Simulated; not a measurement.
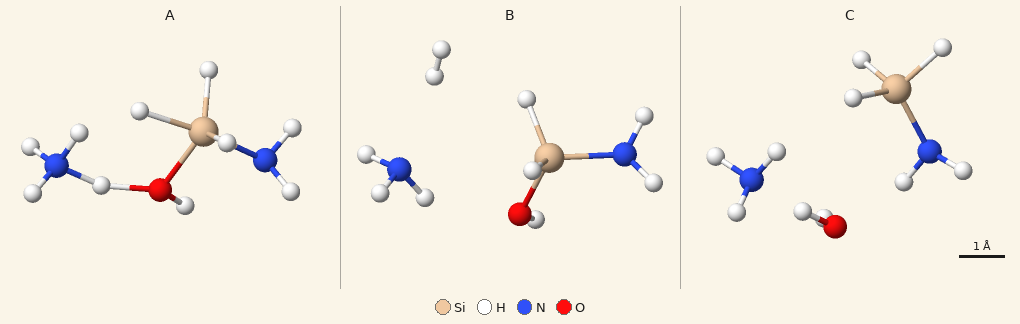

Three geometries of SiN₂H₁₀O: a saddle point and the two minima that it joins, in shuffled order. The picture is a ball-and-stick view, seen from a free direction. Sticks join atoms that are closer than about 1.2 times the sum of their covalent radii (a little more with hydrogen).

Stationary points at PBE0-D4/def2-TZVP, single-point energies with CCSD(T)/CBS, r2SCAN-D4, r2SCAN0-D4 (def2-TZVPP where no basis is named). The energies are electronic, without zero-point or thermal terms, and both ends are the minima reached downhill from the saddle, with any fragments still in contact. CCSD(T)/CBS stands for a frozen-core estimate: MP2 correlation extrapolated from def2-TZVPP and def2-QZVPP, CCSD(T) minus MP2 from the smaller set.

Question: Which frame is the transition state, what reaction does it lead through, and what barrier is to be expected?

Answer: Frame A is the saddle point. Counted by bonded pieces, C holds H₂O + NH₃ + SiH₅N and B holds H₂ + NH₃ + SiH₅NO. From C over the saddle to B, bonds form: O–Si (3.85 → 1.78 → 1.66 Å), H–H (3.26 → 1.49 → 0.75 Å), H–N (1.86 → 1.16 → 1.01 Å). Bonds break: H–Si (1.49 → 1.65 → 3.98 Å), H–O (0.98 → 1.33 → 2.24 Å), H–N (1.02 → 1.06 → 2.60 Å). The saddle has one imaginary mode, 409i cm⁻¹. With CCSD(T)/CBS the barrier is 30.4 kcal/mol from C and 42.8 kcal/mol from B, and B lies 12.4 kcal/mol below C.

```
      level  barrier from C (kcal/mol)  barrier from B (kcal/mol)  B less C (kcal/mol)
CCSD(T)/CBS                       30.4                       42.8                −12.4
  r2SCAN-D4                       24.7                       36.4                −11.8
 r2SCAN0-D4                       26.6                       38.2                −11.6
```

Against CCSD(T)/CBS, r2SCAN0-D4 comes closest on the barrier from C (−3.8 kcal/mol) and r2SCAN-D4 misses most (−5.7 kcal/mol).

Wall-clock times with 14 atoms in the input, where recorded: r2SCAN-D4/def2-TZVPP (3 runs), 1.7 to 1.9 s each; r2SCAN0-D4/def2-TZVPP (3 runs), 1.8 to 2 s each; PBE0-D4/def2-TZVP vibrational analysis (3 runs), 62 to 73 s each. They ran on 8 threads of Arm Neoverse V2. Launch command: `dft run in.yaml --threads 8 --pin off --events-out ev --progress --plain --max-ram 19148MiB`. This isn't a like-for-like benchmark. The hosts were shared, so the times are rough. The program was a development build.
